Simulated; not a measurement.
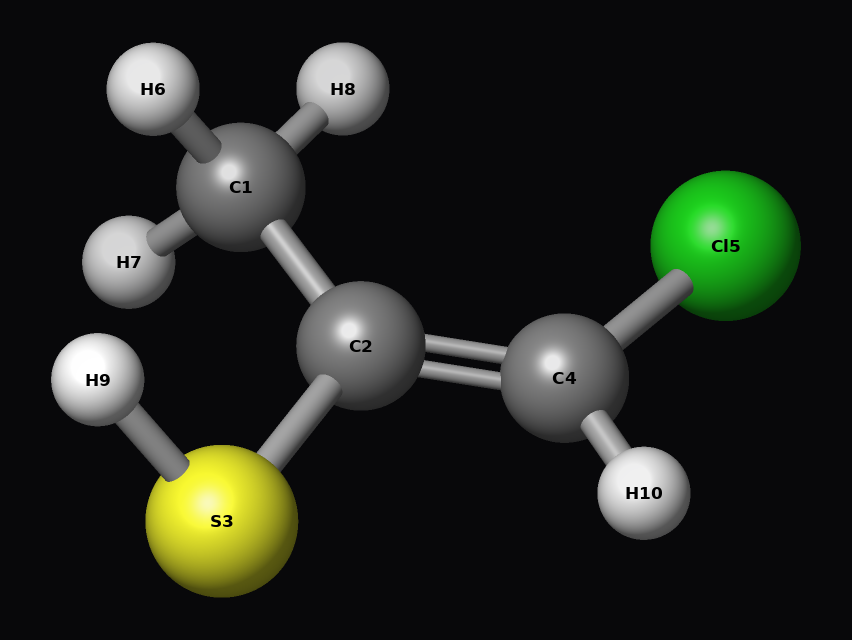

The atoms are numbered. The geometry was computed by an optimisation with PBE0-D4/def2-TZVP.

Estimate the angles C2–C1–H6, C2–C1–H7, C2–C1–H8, C1–C2–S3, C1–C2–C4, S3–C2–C4, C2–S3–H9, C2–C4–Cl5, C2–C4–H10, Cl5–C4–H10.

```json
{"angle": "C2–C1–H6", "degrees": "110.3"}
{"angle": "C2–C1–H7", "degrees": "110.4"}
{"angle": "C2–C1–H8", "degrees": "111.3"}
{"angle": "C1–C2–S3", "degrees": "117.9"}
{"angle": "C1–C2–C4", "degrees": "126.0"}
{"angle": "S3–C2–C4", "degrees": "115.9"}
{"angle": "C2–S3–H9", "degrees": "96.6"}
{"angle": "C2–C4–Cl5", "degrees": "123.9"}
{"angle": "C2–C4–H10", "degrees": "122.7"}
{"angle": "Cl5–C4–H10", "degrees": "113.5"}
```

Cost: the PBE0-D4/def2-TZVP relaxation behind this (10 atoms in its input) took 20 s (wall time) on 4 threads (processor not recorded). The program was a development build.
